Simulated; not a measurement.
# Electronic density of states of glassy 50SiO₂-21ZnO-29CaO (mol %)

Glassy 50SiO₂-21ZnO-29CaO (mol %). The cell has 140 atoms. It was melted and quenched with a classical force field, then relaxed with the functional used here. Calculated with the PBEsol functional (a plane-wave cutoff of 420 eV and the Γ point alone). The curves show what each element contributes.

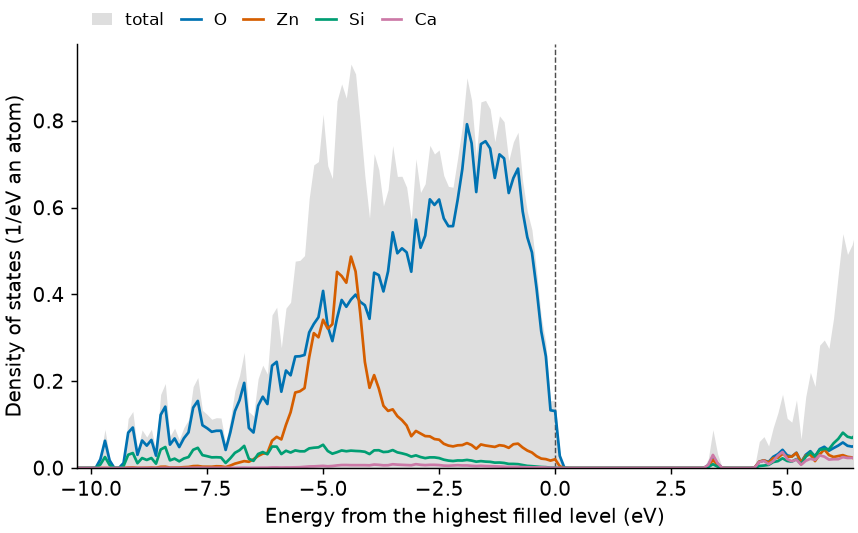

The gap between the highest filled and the lowest empty level is 3.4 eV. Only the Γ point was run; other k-points may narrow this a little. The uppermost 1.5 eV of filled states are almost all O p. The coloured curves come from projections on atomic orbitals, which miss part of the empty states. The lone peak at 3.4 eV is a single level: the Γ point catches only the bottom of that band, and more k-points would fill the empty stretch above it. Gaps from PBEsol are as a rule too small. This cell is one sample of the disorder; single levels at the edges of the gap, and with them its width, differ from sample to sample.

Run time: 72 s on 4 threads of Arm Neoverse V1, shared host (SCF and DOS, PBEsol, Ca4Zn3Si7O21, 140 atoms, k-mesh 1×1×1, cutoff 420 eV).
